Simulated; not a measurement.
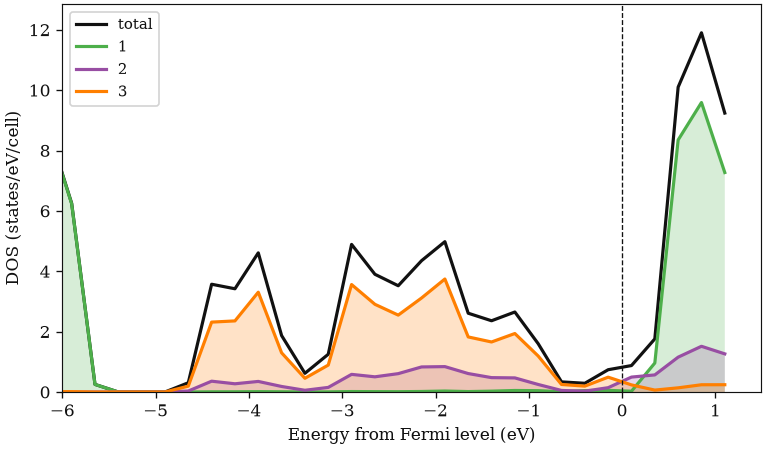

Density of states. Energies are counted from the Fermi level. The partial curves are projected on Löwdin-orthogonalised atomic shells.

System: Li₃GdBi₂, space group P-3m1, 6 atoms in the cell, a structure borrowed from another compound; a = 4.69 Å, b = 4.69 Å, c = 7.42 Å, α = 90.00°, β = 90.00°, γ = 120.00°.

DFT with r2SCAN, PAW plane waves, spin-orbit coupling, 5×5×3 k mesh, 500 eV cutoff, Fermi-Dirac smearing of 0.1 eV.

### The numbered curves are projections. Which is which? The candidates: Bi 6p, Gd 4f, Gd 5d.

1 is Gd 4f; 2 is Gd 5d; 3 is Bi 6p.

### Metal or insulator, and how many states lie at the Fermi level?

It is a metal. The density of states at the Fermi level isn't well fixed here: it changes fast, and within 0.3 eV it runs from 0.47 to 1.6 per eV and cell.

The run is magnetic, with a net spin moment of 7.0 μB a cell, so time reversal doesn't pair the spinor levels. The structure was built from a prototype or by substitution, so it need not be a known phase.

The run behind this (6 atoms in its input) took 2.5 min of wall time on 2 threads (processor not recorded). The program was a development build.
